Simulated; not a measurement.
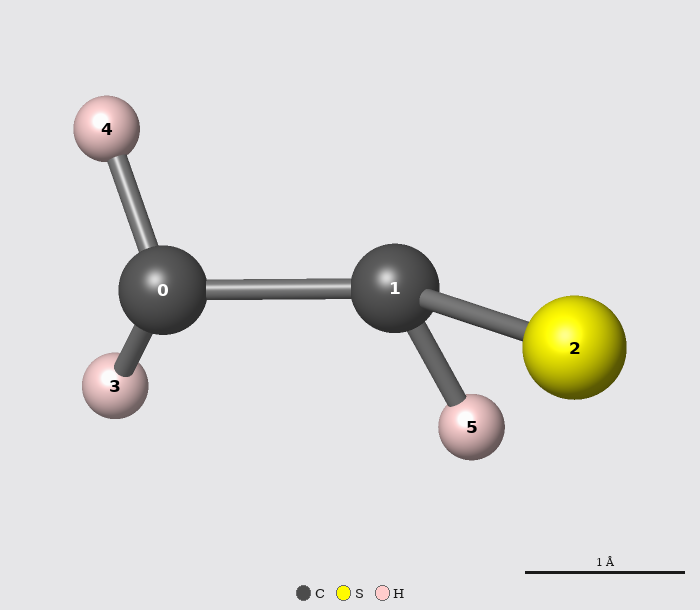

Starting geometry of the run. Atoms are numbered from 0, in the order of the input.

The calculation was set up as follows.

```yaml
crystal:
  periodic: [false, false, false]
  atoms:
    - {symbol: C, position_ang: [-0.297225, 0.331233, -0.259800]}
    - {symbol: C, position_ang: [0.431543, -0.868343, 0.146867]}
    - {symbol: S, position_ang: [1.367816, -1.358096, 1.294827]}
    - {symbol: H, position_ang: [-1.361188, 0.091345, -0.353921]}
    - {symbol: H, position_ang: [0.032930, 0.631144, -1.259556]}
    - {symbol: H, position_ang: [-0.115897, -1.548461, 0.747989]}
basis:
  gaussian: {orbitals: def2-SVP}
magnetization: {spin_polarized: true, initial_magnetization: 1}
hamiltonian: {xc: pbe, dispersion: d4}
relax: {f_tol: 0.03, max_steps: 250}
```

Command:

```sh
dft run in.yaml --threads 2 --pin off --events-out ev --progress --plain --max-ram 4352MiB
```

Result (its end):

```
mean field -12944.10089660 eV, -475.6869341232 hartree, gradient 1.0e-5 eV, S^2 0.762876; 4 other end points of the search recorded, 0 dependent functions left out
the calculation of the forces begins
reference -12944.10091947 eV, -475.6869349638 hartree; 16, 15 occupied and 45, 46 virtual orbitals, 695 factors
Total energy: -12944.19720120 eV, -475.6904732521 hartree
Atom 0 at    -0.326355     0.031134    -0.408736 Å, force     0.012573    -0.001201     0.002648 eV/Å
Atom 1 at     0.165755    -0.911742     0.468916 Å, force     0.003909    -0.001234     0.003388 eV/Å
Atom 2 at     1.823474    -1.086060     0.824055 Å, force    -0.003903    -0.001528     0.000684 eV/Å
Atom 3 at    -1.407782     0.111022    -0.611191 Å, force     0.003168     0.008640    -0.006792 eV/Å
Atom 4 at     0.361782     0.722223    -0.922661 Å, force    -0.017963    -0.003174    -0.000230 eV/Å
Atom 5 at    -0.558896    -1.587756     0.966023 Å, force     0.002215    -0.001502     0.000302 eV/Å
Dipole moment:    -0.397871     0.123006    -0.155482 e Å
```

The run behind this (6 atoms in its input) took 14 s (wall time) on 2 threads of Arm Neoverse V1. The host was shared, so the time is rough. The program was a development build.
